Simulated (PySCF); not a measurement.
Run report: C4HF3GeN (charge −1), NMR shielding calculation

C4HF3GeN, charge −1, computed with GIAO PBE0/pcSseg-1 NMR shielding, non-relativistic, IEF-PCM methanol (PySCF 2.14.0).

The geometry comes from this level: GFN2-xTB, coordinate held. Figures and captions count atoms from 1; the log counts them from 0 in places.

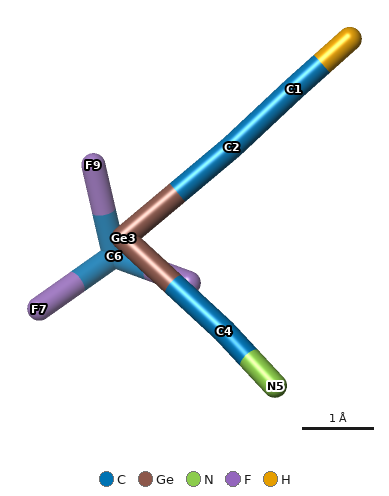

*The structure as given in the input (stick view, seen at a tilt; atoms are numbered from 1 in the order of the input). Sticks mark near contacts.*

### The input
```
{"job": {"kind": "nmr", "xc": "PBE0", "basis": "pcSseg-1", "solvent": "methanol", "every": 1, "pop": false}, "charge": -1, "multiplicity": 1}
C     -0.063882     1.222618     2.045956
C      0.389459     0.829918     0.999596
Ge     1.198201     0.103096    -0.671826
C      0.163497     1.627433    -1.539770
N     -0.286847     2.538686    -2.087459
C     -0.591614    -2.321151    -0.811446
F      0.363276    -2.375691    -1.863029
F     -0.947063    -0.942686    -0.910792
F      0.291724    -2.246351     0.297284
H     -0.482581     1.575211     2.950618
```

The first line tells a small driver script what to run in PySCF; the rest is the geometry in Å.

Hardware: 1 CPU thread, shared host.

Launch command:
```bash
OMP_NUM_THREADS=1 python <driver script> task.json out
```

### The program's output
```
coarse grid: 51632 points
cycle   1  E = -2583.0545463116  dE = -3.667e-02  |g| = 1.230e+00  |ddm| = 3.329e+00
cycle   2  E = -2582.8385845367  dE =  2.160e-01  |g| = 1.651e+00  |ddm| = 1.950e+00
cycle   3  E = -2583.2375596711  dE = -3.990e-01  |g| = 2.609e-01  |ddm| = 1.161e+00
cycle   4  E = -2583.2475927739  dE = -1.003e-02  |g| = 1.381e-01  |ddm| = 2.146e-01
cycle   5  E = -2583.2513359879  dE = -3.743e-03  |g| = 3.420e-02  |ddm| = 8.945e-02
cycle   6  E = -2583.2515305098  dE = -1.945e-04  |g| = 6.065e-03  |ddm| = 2.675e-02
cycle   7  E = -2583.2515342151  dE = -3.705e-06  |g| = 4.037e-03  |ddm| = 6.771e-03
cycle   8  E = -2583.2515381593  dE = -3.944e-06  |g| = 6.270e-04  |ddm| = 3.011e-03
final grid: 109048 points
cycle   9  E = -2583.2514947296  dE =  8.714e-08  |g| = 1.039e-03  |ddm| = 1.789e-03
cycle  10  E = -2583.2514939784  dE =  7.512e-07  |g| = 2.020e-03  |ddm| = 2.001e-03
cycle  11  E = -2583.2514949801  dE = -1.002e-06  |g| = 1.516e-04  |ddm| = 1.336e-03
cycle  12  E = -2583.2514949839  dE = -3.708e-09  |g| = 3.638e-05  |ddm| = 1.170e-04
cycle  13  E = -2583.2514949841  dE = -2.451e-10  |g| = 1.228e-05  |ddm| = 2.703e-05
```

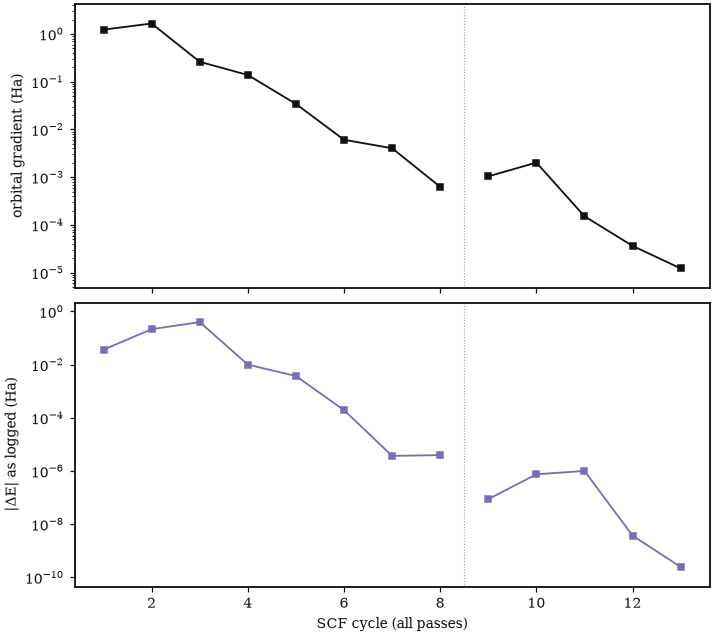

*Convergence of the self-consistent field: orbital gradient and size of the energy change against the SCF cycle. The dotted line marks the change from a coarse to the final integration grid.*

The first 8 cycles use a coarse grid, the final grid takes over at cycle 9, and the field converges after 13 cycles in all.

```
converged SCF energy = -2583.2514949841

GIAO shielding tensors (ppm)
atom      isotropic    diamagn.    paramagn.     s11        s22        s33       span
  0 C       77.681     260.118    -182.437      8.287     19.118    205.638    197.351
  1 C       77.124     272.286    -195.161    -38.945    -21.583    291.902    330.847
  2 Ge    1345.263    2749.963   -1404.700    625.009   1602.843   1807.935   1182.926
  3 C       41.467     259.873    -218.406    -85.715    -81.733    291.848    377.563
  4 N      -65.219     341.187    -406.406   -223.201   -221.285    248.828    472.029
  5 C        4.830     230.396    -225.567    -34.262    -22.080     70.830    105.091
  6 F      173.210     478.580    -305.370     57.477    135.964    326.189    268.712
  7 F      174.756     474.030    -299.274     94.844    117.743    311.681    216.837
  8 F      174.450     477.098    -302.649     63.969    141.283    318.097    254.128
  9 H       28.318      33.502      -5.184     23.854     24.257     36.842     12.988
```

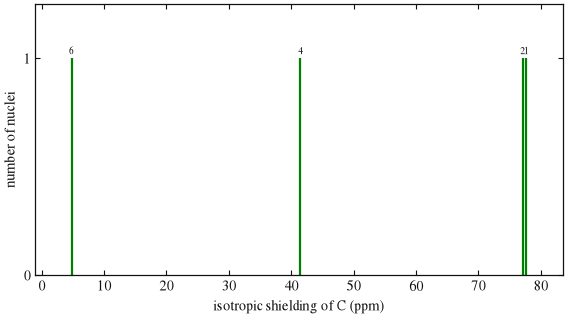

*Isotropic shieldings of the carbon nuclei in this fixed geometry, labelled by atom number; shielding grows to the right, so chemical shift grows to the left.*

The least shielded is C6 (4.8 ppm), the most shielded C1 (77.7 ppm).

### Summary

```tsv
quantity	value
outcome	converged
total energy	−2583.251495 hartree
HOMO	−6.12 eV
LUMO	−1.98 eV
isotropic shielding, C	4.8 to 77.7 ppm
isotropic shielding, Ge	1345.3 ppm
isotropic shielding, N	−65.2 ppm
isotropic shielding, F	173.2 to 174.8 ppm
isotropic shielding, H	28.3 ppm
wall time	21 s
peak memory	0.91 GiB
```

Spin–orbit coupling is left out, which matters for the heavy atoms.

Hardware: one thread of Arm Neoverse V2. The machine was shared with other jobs.
